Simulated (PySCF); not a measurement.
## CH$_{3}$Cl$_{2}$Si: geometry relaxation

- system: CH$_{3}$Cl$_{2}$Si, multiplicity 2, SMILES C[Si](Cl)Cl
- method: PBE0-D3(BJ)/def2-SVP geometry optimisation, gas phase (PySCF 2.14.0)

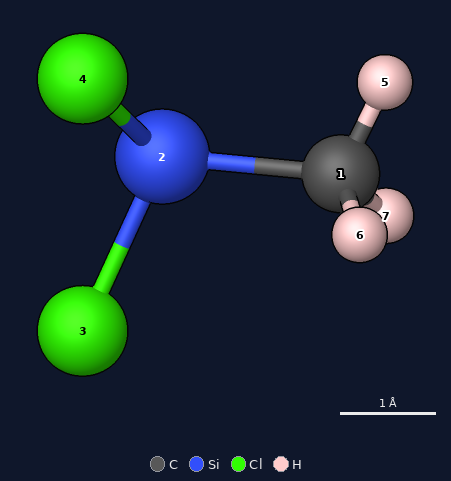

**Figure 1.** The input geometry (ball-and-stick view, seen at a tilt; atoms are numbered from 1 in the order of the input).

### Input file
```
{"job": {"xc": "PBE0", "basis": "def2-SVP", "d3": "d3bj", "grid": 1, "kind": "geom"}, "charge": 0, "multiplicity": 2}
C     -0.982098    -0.353712     0.165145
Si     0.783670     0.276066    -0.166531
Cl     0.736572     2.263645    -0.625302
Cl     1.922013     0.033611     1.509554
H     -0.978765    -1.404684     0.435496
H     -1.426888     0.205059     0.987692
H     -1.616992    -0.230844    -0.706281
```

The first line tells a small driver script what to run in PySCF; the rest is the geometry in Å.

Hardware: 1 CPU thread, shared host.

Launched with:
```bash
OMP_NUM_THREADS=1 python <driver script> task.json out
```

### The program's output
```
step   0  E = -1248.99470919  max force = 0.014535
step   1  E = -1248.99611796  max force = 0.006011
step   2  E = -1248.99635896  max force = 0.002424
step   3  E = -1248.99640151  max force = 0.001147
step   4  E = -1248.99641525  max force = 0.000267
optimisation converged
```

### Trajectory as extended XYZ (Å, eV, eV/Å), 5 frames, from step=0 to step=4
```
7
Properties=species:S:1:pos:R:3:forces:R:3 step=0 energy=-33986.87717
C    -0.9821   -0.3537    0.1651    0.6989   0.3533  -0.0293
Si    0.7837    0.2761   -0.1665   -0.7474  -0.7400  -0.3419
Cl    0.7366    2.2637   -0.6253   -0.0745   0.6259  -0.1574
Cl    1.9220    0.0336    1.5095    0.2956  -0.1266   0.5360
H    -0.9788   -1.4047    0.4355    0.1350  -0.5200   0.1283
H    -1.4269    0.2051    0.9877   -0.1014   0.2873   0.3595
H    -1.6170   -0.2308   -0.7063   -0.2062   0.1201  -0.4951
7
Properties=species:S:1:pos:R:3:forces:R:3 step=1 energy=-33986.91550
C    -0.9923   -0.2950    0.2161   -0.0582  -0.1350  -0.0980
Si    0.7618    0.1751   -0.2490   -0.0239   0.3009   0.3091
Cl    0.7623    2.2048   -0.7456    0.0603  -0.2555   0.0279
Cl    1.9493   -0.1146    1.4436   -0.0942   0.0343  -0.2279
H    -1.0280   -1.3526    0.5217    0.0003   0.0305  -0.0050
H    -1.3474    0.3272    1.0544    0.0959   0.0217  -0.0287
H    -1.6666   -0.1505   -0.6424    0.0197   0.0031   0.0225
7
Properties=species:S:1:pos:R:3:forces:R:3 step=2 energy=-33986.92206
C    -0.9846   -0.3313    0.1655   -0.0965   0.0231   0.0823
Si    0.7641    0.2346   -0.1726    0.1246   0.0113  -0.0572
Cl    0.7563    2.2554   -0.6559   -0.0214  -0.0665   0.0387
Cl    1.9063   -0.0495    1.5384   -0.0717   0.0175  -0.0457
H    -0.9941   -1.3964    0.4463    0.0165   0.0498  -0.0112
H    -1.3943    0.2615    1.0017    0.0008  -0.0404  -0.0402
H    -1.6211   -0.1853   -0.7213    0.0477   0.0051   0.0334
7
Properties=species:S:1:pos:R:3:forces:R:3 step=3 energy=-33986.92322
C    -0.9965   -0.3041    0.1974    0.0191  -0.0102  -0.0199
Si    0.7614    0.1924   -0.2124   -0.0590  -0.0417  -0.0147
Cl    0.7875    2.2012   -0.7148    0.0101   0.0586  -0.0219
Cl    1.9244   -0.0964    1.4750    0.0411  -0.0086   0.0506
H    -1.0283   -1.3630    0.4933   -0.0092  -0.0072   0.0031
H    -1.3619    0.3120    1.0345    0.0075   0.0089   0.0051
H    -1.6507   -0.1509   -0.6730   -0.0096   0.0002  -0.0023
7
Properties=species:S:1:pos:R:3:forces:R:3 step=4 energy=-33986.92359
C    -1.0012   -0.2969    0.2010    0.0115  -0.0127  -0.0099
Si    0.7607    0.1782   -0.2150   -0.0137   0.0127   0.0136
Cl    0.8065    2.1869   -0.7301    0.0070  -0.0011  -0.0077
Cl    1.9273   -0.1107    1.4741    0.0020  -0.0022   0.0006
H    -1.0445   -1.3544    0.5003   -0.0087  -0.0044   0.0033
H    -1.3561    0.3262    1.0375    0.0067   0.0062   0.0021
H    -1.6569   -0.1386   -0.6675   -0.0047   0.0014  -0.0020
```

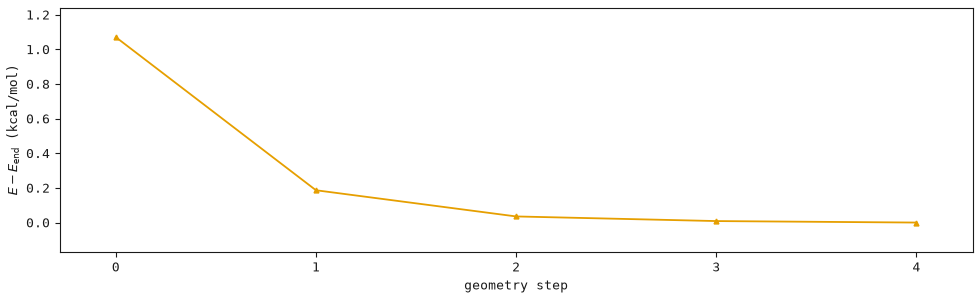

**Figure 2.** Progress of the relaxation, step by step (steps are counted from 0).

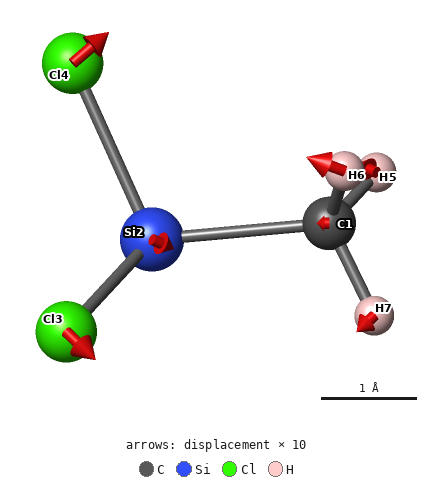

**Figure 3.** The starting structure with the displacements as red arrows, magnified 10 times (ball-and-stick view, seen at a tilt). The two geometries are laid on each other by the best rigid fit. After 4 geometry steps the energy has fallen by 1.07 kcal/mol. The largest force component goes from 0.75 to 0.014 eV/Å. Cl4 moves most after the best rigid fit: 0.051 Å. By element the largest moves are Cl 0.051 Å, H 0.045 Å, Si 0.030 Å, C 0.014 Å. Among the contacts that change: Si2–Cl3 2.040 → 2.074 Å, C1–Si2 1.904 → 1.872 Å, C1–H5 1.085 → 1.100 Å. (Atoms are counted from 1 in the order of the input.)

### Key numbers

```tsv
quantity	value
outcome	converged
total energy	−1248.996415 hartree
⟨S²⟩	0.752
dipole moment	2.11 D
point group	Cs
wall time	17 s
peak memory	0.48 GiB
```

Hardware used: one thread of Arm Neoverse V2. The machine was shared with other jobs.
